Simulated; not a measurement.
# PrSi2Pt: what a guessed cell relaxes into

Where does this trial cell of PrSi2Pt go when cell and atoms are let free?

Program: an electronic-structure code. Level of theory: DFT PBE, scalar-relativistic, plane waves, PAW; 4f electrons in the core of a trivalent norm-conserving potential. These are calculated values, not measurements.

2 further runs of the same task are left out: 1 that didn't finish, 1 set aside as unsound or not needed. Runs told in other sessions of the task aren't counted.

### 1 Starting point

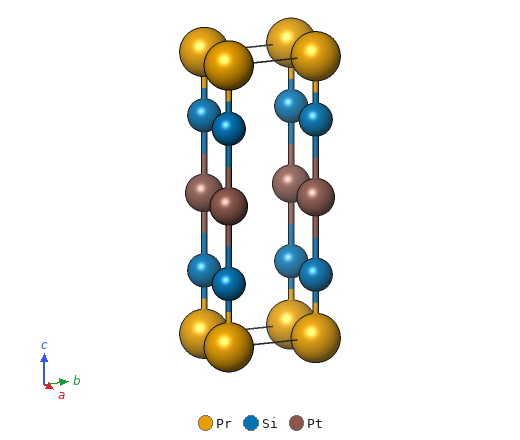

The starting structure, seen slightly off an axis (praseodymium amber, silicon blue, platinum brown). Atoms on the faces are drawn again on the opposite ones.

As a file:

```xyz
4
Lattice="3.4854 0.0000 0.0000 -1.7427 3.0185 0.0000 0.0000 0.0000 8.4429" Properties=species:S:1:pos:R:3 pbc="T T T"
Pr    0.0000    0.0000    0.0000
Si    0.0000    0.0000    1.8974
Si    0.0000    0.0000    6.5456
Pt    0.0000    0.0000    4.2215
```

A structure generator made this guess: random cell by space group and Wyckoff sites (P6/mmm, No. 191). The dimensions are guesses.

### 2 A first look at the guess

Input file input.yaml:

```yaml
crystal:
  lattice:
    - [3.48543475, 0.0, 0.0]
    - [-1.74271738, 3.01847504, 0.0]
    - [0.0, 0.0, 8.44293857]
  atoms:
    - { symbol: Pr, position: [0.0, 0.0, 0.0] }
    - { symbol: Si, position: [0.0, 0.0, 0.22472926] }
    - { symbol: Si, position: [0.0, 0.0, 0.77527074] }
    - { symbol: Pt, position: [0.0, 0.0, 0.5] }
basis:
  ecutwfc: 660
kpoints:
  mp_grid: { grid: [6, 6, 2] }
hamiltonian:
  xc: pbe
  pseudopotentials:
    kind: paw
    paw: { Pr: "pseudopotentials/pbe/nc/lanthanide_3plus/Pr.nc.paw" }
scf:
  occupations: { method: gaussian, width: 0.1 }
  lower_state_search: "off"
output:
  forces: true
  stress: true
  eigenvalues: true
```

On the command line:

```console
$ dft run input.yaml --threads 1 --pin off --max-ram 2560MiB --backend cpu --events-out ev --progress --plain --runs-dir out
```

Log, cut to the lines that bear on the results:

```text
[...]
SCF converged after 14 iterations
Free energy (F): -14782.488686 eV
[...]
E sigma→0 (E₀):  -14782.482142 eV
Entropy (-TS):   -0.013089 eV (-3.272 meV/atom)
Fermi energy:    10.094208 eV
[...]
--- Forces (eV/Å), atoms counted from 1 ---
  atom   1  Pr     0.00000000     0.00000000     0.00000000
  atom   2  Si     0.00000000     0.00000000    19.26471852
  atom   3  Si     0.00000000     0.00000000   -19.26471852
  atom   4  Pt     0.00000000     0.00000000     0.00000000
[...]
--- Stress (GPa, compression-positive) ---
       -4.672697       0.000000       0.000000
        0.000000      -4.672697       0.000000
        0.000000       0.000000     128.044665
  P = ⅓ Tr σ = 39.5664 GPa (395.664 kbar)
--- Band table (eV; the first three rows and the last of 14) ---
  k-point 0: bands = ["-87.2770", "-41.9769", "-41.3051", "-41.3051", "-25.9099", "-10.7376", "-6.7313", "-6.7313", "1.1694", "3.6908", "6.4454", "6.5815", "8.0110", "8.0606", "8.0606", "8.4987", "8.4987", "10.4896", "10.4896", "12.4558", "12.4611", "12.4611", "14.4947"]
[...]
```

Wall time 11 s (1 thread of Arm Neoverse N1, shared host); peak memory 0.37 GiB.

Read-out: pressure 39.6 GPa, largest force 19.26 eV/Å, gap on this mesh none (metal). A guess like this is first relaxed loosely on the coarse mesh.

(Part 1 of 3 ends here.)
